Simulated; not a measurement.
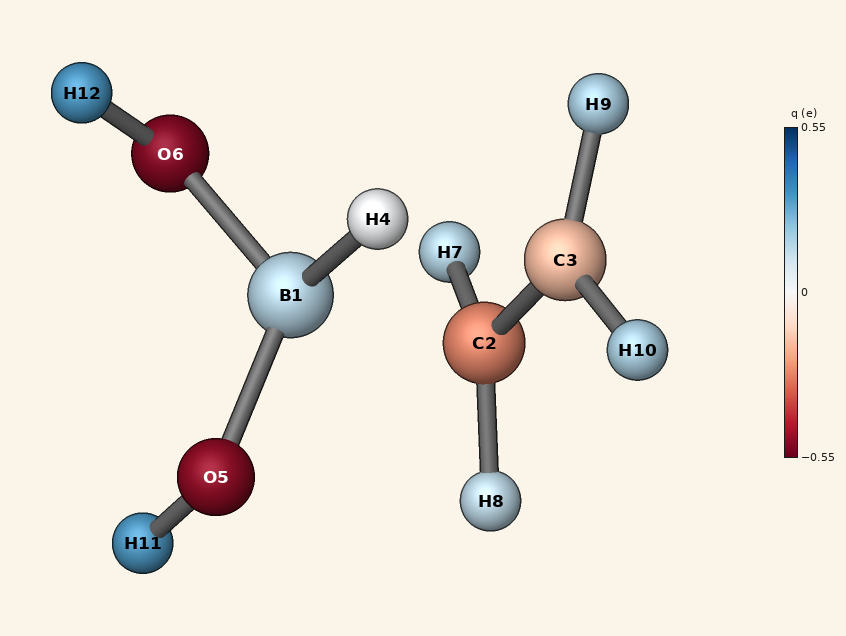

Atoms are coloured by their Mulliken charges. The geometry was computed by a saddle-point search with PBE0-D4/def2-TZVP. Properties computed with RKS PBE0-D4/def2-TZVP.

Give the Mulliken charges atom by atom.

```tsv
atom	value (e)
B1	0.15
C2	−0.26
C3	−0.17
H4	0.01
O5	−0.49
O6	−0.50
H7	0.15
H8	0.14
H9	0.17
H10	0.17
H11	0.31
H12	0.32
```

Mulliken values depend strongly on the basis set and can even reverse the polarity of a bond.

Timing: the run behind this (12 atoms in its input) took 71 s on 4 threads (processor not recorded). The program was a development build.
